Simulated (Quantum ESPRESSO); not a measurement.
# Carriers in CO2 (invented, CdI2 type), part 4 of 5

Aim: where do the bands of CO2 (invented, CdI2 type) have their extrema, how heavy are electrons and holes, and what Seebeck coefficient follows?

Quantum ESPRESSO 7.5; DFT PBEsol, scalar-relativistic, plane waves, GBRV ultrasoft pseudopotentials.

So far, gap on the ground-state mesh (eV): step 2 (a first look on a coarse mesh) 4.61; step 3 (relaxing the structure) 4.79. The relaxed cell has a = 2.348, c = 5.104 Å (conventional setting).

## (6) Bands along a path

The levels are followed along a path through the zone.

A path through the symmetry points, for the eye.

bands.in

```
&CONTROL
  verbosity = 'high'
  calculation = 'bands'
  prefix      = 'x'
  outdir      = './tmp'
  pseudo_dir  = './pseudo'
/
&SYSTEM
  nbnd = 17
  ibrav       = 0
  nat         = 3
  ntyp        = 2
  ecutwfc     = 45.0
  ecutrho     = 270.0
  occupations = 'fixed'
/
&ELECTRONS
  diago_full_acc = .true.
  diago_thr_init = 1.0d-9
  conv_thr         = 1.0d-12
  mixing_beta      = 0.7
  electron_maxstep = 100
/
ATOMIC_SPECIES
 C      12.0110  C.upf
 O      15.9990  O.upf
CELL_PARAMETERS angstrom
     2.348070461    0.000000000    0.000000000
    -1.174035231    2.033488669    0.000000000
     0.000000000    0.000000000    5.103641151
ATOMIC_POSITIONS crystal
 C      0.000000000   0.000000000   0.000000000
 O      0.333333333   0.666666667   0.171556534
 O      0.666666667   0.333333333   0.828443466
K_POINTS crystal
 75
   0.000000000  0.000000000  0.000000000 1
   0.062500000  0.000000000  0.000000000 1
   0.125000000  0.000000000  0.000000000 1
   0.187500000  0.000000000  0.000000000 1
   0.250000000  0.000000000  0.000000000 1
   0.312500000  0.000000000  0.000000000 1
   0.375000000  0.000000000  0.000000000 1
   0.437500000  0.000000000  0.000000000 1
      [... 67 more points cut here ...]
```

Run with:

```console
> OMP_NUM_THREADS=1 mpirun -n 4 pw.x -nk 4 -in bands.in > bands.out
```

Log:

```text
[banners, grids, parts of the stress and lines that vanish by symmetry left out]
[banner, memory and clock lines left out]
Program PWSCF v.7.5

     Atomic positions and unit cell read from directory:
     ./tmp/x.save/

     Message from routine setup:
     using ibrav=0 with symmetry is DISCOURAGED, use correct ibrav instead

     G-vector sticks info

     bravais-lattice index     =            0
     lattice parameter (alat)  =       4.4372  a.u.
     unit-cell volume          =     164.4484 (a.u.)^3
     number of atoms/cell      =            3
     number of atomic types    =            2
     number of electrons       =        16.00
     number of Kohn-Sham states=           17
     kinetic-energy cutoff     =      45.0000  Ry
     charge density cutoff     =     270.0000  Ry
     Exchange-correlation= SLA  PW   PSX  PSC
                           (   1   4  10   8   0   0   0)

     celldm(1)=   4.437210  celldm(2)=   0.000000  celldm(3)=   0.000000
     celldm(4)=   0.000000  celldm(5)=   0.000000  celldm(6)=   0.000000

     crystal axes: (cart. coord. in units of alat)
               a(1) = (   1.000000   0.000000   0.000000 )
               a(2) = (  -0.500000   0.866025   0.000000 )
               a(3) = (   0.000000   0.000000   2.173547 )

     reciprocal axes: (cart. coord. in units 2 pi/alat)
               b(1) = (  1.000000  0.577350 -0.000000 )
               b(2) = (  0.000000  1.154701  0.000000 )
               b(3) = (  0.000000 -0.000000  0.460077 )

     PseudoPot. # 1 for C  read from file:
     ./pseudo/C.upf
     Pseudo is Ultrasoft + core correction, Zval =  4.0
     Using radial grid of  721 points,  4 beta functions with:
                l(1) =   0
                l(2) =   0
                l(3) =   1
                l(4) =   1
     Q(r) pseudized with  8 coefficients,  rinner =    1.100   1.100   1.100

     PseudoPot. # 2 for O  read from file:
     ./pseudo/O.upf
     Pseudo is Ultrasoft + core correction, Zval =  6.0
     Using radial grid of  737 points,  5 beta functions with:
                l(1) =   0
                l(2) =   0
                l(3) =   1
                l(4) =   1
                l(5) =   2
     Q(r) pseudized with  8 coefficients,  rinner =    0.900   0.900   0.900
                                                       0.900   0.900

     atomic species   valence    mass     pseudopotential
     C                 4.00    12.01100     C ( 1.00)
     O                 6.00    15.99900     O ( 1.00)

     12 Sym. Ops., with inversion, found

   Cartesian axes

     site n.     atom                  positions (alat units)
         1        C      tau(   1) = (   0.0000000   0.0000000   0.0000000  )
         2        O      tau(   2) = (  -0.0000000   0.5773503   0.3728862  )
         3        O      tau(   3) = (   0.5000000   0.2886751   1.8006607  )

   Crystallographic axes

     site n.     atom                  positions (cryst. coord.)
         1        C      tau(   1) = (  0.0000000  0.0000000  0.0000000  )
         2        O      tau(   2) = (  0.3333333  0.6666667  0.1715565  )
         3        O      tau(   3) = (  0.6666667  0.3333333  0.8284435  )

     number of k points=    75
                       cart. coord. in units 2pi/alat
        k(    1) = (   0.0000000   0.0000000   0.0000000), wk =   0.0266667
        k(    2) = (   0.0625000   0.0360844   0.0000000), wk =   0.0266667
        k(    3) = (   0.1250000   0.0721688   0.0000000), wk =   0.0266667
        [... further k-points left out ...]
        [...]

                       cryst. coord.
        k(    1) = (   0.0000000   0.0000000   0.0000000), wk =   0.0266667
        k(    2) = (   0.0625000   0.0000000   0.0000000), wk =   0.0266667
        k(    3) = (   0.1250000   0.0000000   0.0000000), wk =   0.0266667
        [... further k-points left out ...]
        [...]

     Dense  grid:    12357 G-vectors     FFT dimensions: (  24,  24,  54)

     Smooth grid:     6761 G-vectors     FFT dimensions: (  20,  20,  45)

     Dynamical RAM for                 wfc:       0.22 MB

     Dynamical RAM for     wfc (w. buffer):       0.22 MB

     Dynamical RAM for           str. fact:       0.38 MB

     Dynamical RAM for           local pot:       0.00 MB

     Dynamical RAM for          nlocal pot:       0.43 MB

     Dynamical RAM for                qrad:       1.88 MB

     Dynamical RAM for          rho,v,vnew:       1.28 MB

     Dynamical RAM for           G-vectors:       0.76 MB

     Dynamical RAM for          h,s,v(r/c):       0.05 MB

     Dynamical RAM for          <psi|beta>:       0.01 MB

     Dynamical RAM for                 psi:       0.43 MB

     Dynamical RAM for                hpsi:       0.43 MB

     Dynamical RAM for                spsi:       0.43 MB

     Dynamical RAM for      wfcinit/wfcrot:       0.44 MB

     Dynamical RAM for           addusdens:       5.23 MB

     Check: negative core charge=   -0.000004

     The potential is recalculated from file :
     ./tmp/x.save/charge-density

     Starting wfcs are   12 randomized atomic wfcs +    5 random wfcs

     Band Structure Calculation
     Davidson diagonalization with overlap

     Computing kpt #:     1  of    19 on this pool

     Computing kpt #:     2  of    19 on this pool

     Computing kpt #:     3  of    19 on this pool

     Computing kpt #:     4  of    19 on this pool

     Computing kpt #:     5  of    19 on this pool

     Computing kpt #:     6  of    19 on this pool

     Computing kpt #:     7  of    19 on this pool

     Computing kpt #:     8  of    19 on this pool

     Computing kpt #:     9  of    19 on this pool

     Computing kpt #:    10  of    19 on this pool

     Computing kpt #:    11  of    19 on this pool

     Computing kpt #:    12  of    19 on this pool

     Computing kpt #:    13  of    19 on this pool

     Computing kpt #:    14  of    19 on this pool

     Computing kpt #:    15  of    19 on this pool

     Computing kpt #:    16  of    19 on this pool

     Computing kpt #:    17  of    19 on this pool

     Computing kpt #:    18  of    19 on this pool

     Computing kpt #:    19  of    19 on this pool

     ethr =  1.00E-09,  avg # of iterations = 20.8

     End of band structure calculation

          k = 0.0000 0.0000 0.0000 (   825 PWs)   bands (ev):

   -19.9962 -14.4409  -2.2571   2.9669   2.9669   3.7465   4.1851   4.1851
    11.0403  11.0602  11.9187  11.9187  15.9627  25.7887  28.9552  30.2657
    30.7981

          k = 0.0625 0.0361 0.0000 (   833 PWs)   bands (ev):

   -19.8943 -14.3618  -2.1987   2.2681   2.6149   3.6962   4.0291   4.3668
    11.2970  11.3516  11.9409  12.0581  16.1219  25.7205  28.2734  28.9511
    31.0146

     [... levels at further k-points left out ...]

     [... levels at further points cut ...]
          k = 0.3333 0.5774 0.0000 (   825 PWs)   bands (ev):

   -13.4866 -13.4866  -7.5565  -2.5223  -2.5223  -2.2697   3.8725   3.8725
    11.5547  15.2492  15.2492  15.3722  22.2933  23.9004  23.9004  28.6240
    28.6240

     XML data file, pseudopotentials, collected wavefunctions
```

Wall time 2.4 s (4 MPI ranks of Arm Neoverse V1, shared host); peak memory 0.08 GiB.

Electronic bands along the path, in eV, zero at the Fermi or highest occupied level of the dense run; v1 is the highest filled band, c1 the lowest empty one:

```csv
point,v4,v3,v2,v1,c1,c2,c3,c4
Γ,-1.69,-0.91,-0.47,-0.47,6.38,6.41,7.26,7.26
M,-5.59,-3.29,-0.67,-0.43,4.79,8.28,9.97,11.58
K,-7.18,-6.92,-0.78,-0.78,6.90,10.59,10.59,10.72
Γ,-1.69,-0.91,-0.47,-0.47,6.38,6.41,7.26,7.26
A,-1.69,-1.63,-0.47,-0.47,6.38,6.96,7.26,7.26
L,-5.58,-3.15,-0.68,-0.44,4.81,8.40,9.99,11.07
H,-7.22,-6.95,-0.67,-0.67,7.04,10.38,10.38,10.66
A,-1.69,-1.63,-0.47,-0.47,6.38,6.96,7.26,7.26
jump to L,-5.58,-3.15,-0.68,-0.44,4.81,8.40,9.99,11.07
M,-5.59,-3.29,-0.67,-0.43,4.79,8.28,9.97,11.58
jump to H,-7.22,-6.95,-0.67,-0.67,7.04,10.38,10.38,10.66
K,-7.18,-6.92,-0.78,-0.78,6.90,10.59,10.59,10.72
```

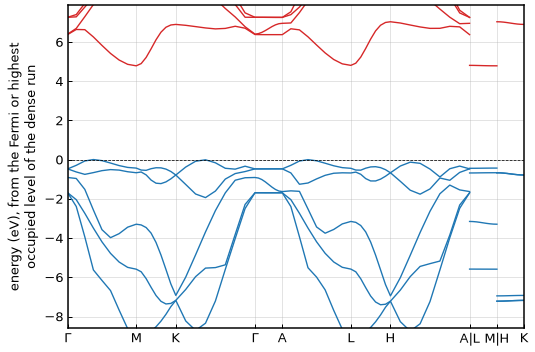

Electronic bands along the path; lines of filled and empty bands in two colours.

On this path the gap is indirect, 4.78 eV, with the valence top between Γ and M and the conduction bottom at M. The least direct gap is 5.22 eV.

## (7) Locating the extrema

An extremum need not lie on a mesh point. Small steps around each candidate give slope and curvature, and a Newton step moves towards the true extremum.

Edit bands.in of step 6 so:

```diff
@@ -35,11 +35,11 @@
 K_POINTS crystal
- 75
-   0.000000000  0.000000000  0.000000000 1
-   0.062500000  0.000000000  0.000000000 1
-   0.125000000  0.000000000  0.000000000 1
-   0.187500000  0.000000000  0.000000000 1
-   0.250000000  0.000000000  0.000000000 1
-   0.312500000  0.000000000  0.000000000 1
-   0.375000000  0.000000000  0.000000000 1
-   0.437500000  0.000000000  0.000000000 1
-      [... 67 more points cut here ...]
+ 38
+   0.000000000  0.166666667 -0.125000000 1
+   0.028754844  0.152289245 -0.125000000 1
+   0.000000000  0.191569092 -0.125000000 1
+   0.000000000  0.166666667 -0.062500000 1
+   0.020332745  0.174108968 -0.125000000 1
+   0.020332745  0.138891620 -0.125000000 1
+   0.020332745  0.156500294 -0.080805826 1
+   0.020332745  0.156500294 -0.169194174 1
+      [... 30 more points cut here ...]
```

Log:

```text
[banners, grids, parts of the stress and lines that vanish by symmetry left out]
[banner, memory and clock lines left out]
Program PWSCF v.7.5

     Atomic positions and unit cell read from directory:
     ./tmp/x.save/

     Message from routine setup:
     using ibrav=0 with symmetry is DISCOURAGED, use correct ibrav instead

     G-vector sticks info

     bravais-lattice index     =            0
     lattice parameter (alat)  =       4.4372  a.u.
     unit-cell volume          =     164.4484 (a.u.)^3
     number of atoms/cell      =            3
     number of atomic types    =            2
     number of electrons       =        16.00
     number of Kohn-Sham states=           17
     kinetic-energy cutoff     =      45.0000  Ry
     charge density cutoff     =     270.0000  Ry
     Exchange-correlation= SLA  PW   PSX  PSC
                           (   1   4  10   8   0   0   0)

     celldm(1)=   4.437210  celldm(2)=   0.000000  celldm(3)=   0.000000
     celldm(4)=   0.000000  celldm(5)=   0.000000  celldm(6)=   0.000000

     crystal axes: (cart. coord. in units of alat)
               a(1) = (   1.000000   0.000000   0.000000 )
               a(2) = (  -0.500000   0.866025   0.000000 )
               a(3) = (   0.000000   0.000000   2.173547 )

     reciprocal axes: (cart. coord. in units 2 pi/alat)
               b(1) = (  1.000000  0.577350 -0.000000 )
               b(2) = (  0.000000  1.154701  0.000000 )
               b(3) = (  0.000000 -0.000000  0.460077 )

     PseudoPot. # 1 for C  read from file:
     ./pseudo/C.upf
     Pseudo is Ultrasoft + core correction, Zval =  4.0
     Using radial grid of  721 points,  4 beta functions with:
                l(1) =   0
                l(2) =   0
                l(3) =   1
                l(4) =   1
     Q(r) pseudized with  8 coefficients,  rinner =    1.100   1.100   1.100

     PseudoPot. # 2 for O  read from file:
     ./pseudo/O.upf
     Pseudo is Ultrasoft + core correction, Zval =  6.0
     Using radial grid of  737 points,  5 beta functions with:
                l(1) =   0
                l(2) =   0
                l(3) =   1
                l(4) =   1
                l(5) =   2
     Q(r) pseudized with  8 coefficients,  rinner =    0.900   0.900   0.900
                                                       0.900   0.900

     atomic species   valence    mass     pseudopotential
     C                 4.00    12.01100     C ( 1.00)
     O                 6.00    15.99900     O ( 1.00)

     12 Sym. Ops., with inversion, found

   Cartesian axes

     site n.     atom                  positions (alat units)
         1        C      tau(   1) = (   0.0000000   0.0000000   0.0000000  )
         2        O      tau(   2) = (  -0.0000000   0.5773503   0.3728862  )
         3        O      tau(   3) = (   0.5000000   0.2886751   1.8006607  )

   Crystallographic axes

     site n.     atom                  positions (cryst. coord.)
         1        C      tau(   1) = (  0.0000000  0.0000000  0.0000000  )
         2        O      tau(   2) = (  0.3333333  0.6666667  0.1715565  )
         3        O      tau(   3) = (  0.6666667  0.3333333  0.8284435  )

     number of k points=    38
                       cart. coord. in units 2pi/alat
        k(    1) = (   0.0000000   0.1924501  -0.0575097), wk =   0.0526316
        k(    2) = (   0.0287548   0.1924501  -0.0575097), wk =   0.0526316
        k(    3) = (   0.0000000   0.2212049  -0.0575097), wk =   0.0526316
        [... further k-points left out ...]
        [...]

                       cryst. coord.
        k(    1) = (   0.0000000   0.1666667  -0.1250000), wk =   0.0526316
        k(    2) = (   0.0287548   0.1522892  -0.1250000), wk =   0.0526316
        k(    3) = (   0.0000000   0.1915691  -0.1250000), wk =   0.0526316
        [... further k-points left out ...]
        [...]

     Dense  grid:    12357 G-vectors     FFT dimensions: (  24,  24,  54)

     Smooth grid:     6761 G-vectors     FFT dimensions: (  20,  20,  45)

     Dynamical RAM for                 wfc:       0.22 MB

     Dynamical RAM for     wfc (w. buffer):       0.22 MB

     Dynamical RAM for           str. fact:       0.38 MB

     Dynamical RAM for           local pot:       0.00 MB

     Dynamical RAM for          nlocal pot:       0.43 MB

     Dynamical RAM for                qrad:       1.88 MB

     Dynamical RAM for          rho,v,vnew:       1.28 MB

     Dynamical RAM for           G-vectors:       0.76 MB

     Dynamical RAM for          h,s,v(r/c):       0.05 MB

     Dynamical RAM for          <psi|beta>:       0.01 MB

     Dynamical RAM for                 psi:       0.43 MB

     Dynamical RAM for                hpsi:       0.43 MB

     Dynamical RAM for                spsi:       0.43 MB

     Dynamical RAM for      wfcinit/wfcrot:       0.44 MB

     Dynamical RAM for           addusdens:       5.23 MB

     Check: negative core charge=   -0.000004

     The potential is recalculated from file :
     ./tmp/x.save/charge-density

     Starting wfcs are   12 randomized atomic wfcs +    5 random wfcs

     Band Structure Calculation
     Davidson diagonalization with overlap

     Computing kpt #:     1  of    10 on this pool

     Computing kpt #:     2  of    10 on this pool

     Computing kpt #:     3  of    10 on this pool

     Computing kpt #:     4  of    10 on this pool

     Computing kpt #:     5  of    10 on this pool

     Computing kpt #:     6  of    10 on this pool

     Computing kpt #:     7  of    10 on this pool

     Computing kpt #:     8  of    10 on this pool

     Computing kpt #:     9  of    10 on this pool

     Computing kpt #:    10  of    10 on this pool

     ethr =  1.00E-09,  avg # of iterations = 26.1

     End of band structure calculation

          k = 0.0000 0.1925-0.0575 (   837 PWs)   bands (ev):

   -19.2767 -13.9096  -1.9184  -0.4663   1.4130   2.4718   3.8907   4.6551
    11.0485  12.3934  12.7812  13.3259  16.9380  25.3550  25.4701  28.8049
    31.7560

          k = 0.0288 0.1925-0.0575 (   838 PWs)   bands (ev):

   -19.2608 -13.8982  -1.9160  -0.4600   1.1870   2.6375   3.9001   4.5798
    11.0931  12.3574  12.8346  13.3415  16.9486  25.3484  25.4655  28.7481
    31.5509

     [... levels at further k-points left out ...]

     [... levels at further points cut ...]
          k = 0.2222 0.3646 0.0203 (   843 PWs)   bands (ev):

   -16.6458 -12.6027  -5.1430  -3.7682  -0.9081   0.8270   2.7266   4.6491
    11.3732  13.4467  14.6170  15.5557  19.2212  24.2304  25.1741  26.2459
    30.8245

     XML data file, pseudopotentials, collected wavefunctions
```

The job ended after 1.7 s (4 MPI ranks; peak memory 0.08 GiB; 6.4 s of CPU time).

## (8) Locating the extrema

Edit bands.in of step 7 so:

```diff
@@ -36,10 +36,10 @@
  38
-   0.000000000  0.166666667 -0.125000000 1
-   0.028754844  0.152289245 -0.125000000 1
-   0.000000000  0.191569092 -0.125000000 1
-   0.000000000  0.166666667 -0.062500000 1
-   0.020332745  0.174108968 -0.125000000 1
-   0.020332745  0.138891620 -0.125000000 1
-   0.020332745  0.156500294 -0.080805826 1
-   0.020332745  0.156500294 -0.169194174 1
+   0.000000000  0.186298753 -0.116152827 1
+   0.009584948  0.181506279 -0.116152827 1
+   0.000000000  0.194599561 -0.116152827 1
+   0.000000000  0.186298753 -0.095319494 1
+   0.006777582  0.188779520 -0.116152827 1
+   0.006777582  0.177040404 -0.116152827 1
+   0.006777582  0.182909962 -0.101421436 1
+   0.006777582  0.182909962 -0.130884219 1
       [... 30 more points cut here ...]
```

Log:

```text
[banners, grids, parts of the stress and lines that vanish by symmetry left out]
[banner, memory and clock lines left out]
Program PWSCF v.7.5

[...]
kinetic-energy cutoff     =      45.0000  Ry
     charge density cutoff     =     270.0000  Ry
     Exchange-correlation= SLA  PW   PSX  PSC
                           (   1   4  10   8   0   0   0)
[...]
12 Sym. Ops., with inversion, found
[...]
number of k points=    38
[...]
End of band structure calculation
[...]
XML data file, pseudopotentials, collected wavefunctions
```

Wall time 1.6 s (4 MPI ranks); peak memory 0.08 GiB.

(Part 4 of 5 ends here.)

[Launcher and loader lines and one remark on files are left out of these logs.]

[Logs are printed without paths, hosts, clocks, repeated set-up lines and the standing remarks that a program may print on its own settings, such as how far it seeks lower states.]

[Hosts, paths, dates, database ids (printed as entryN), source tags and the programs' standing remarks are cut or masked in the printed files.]
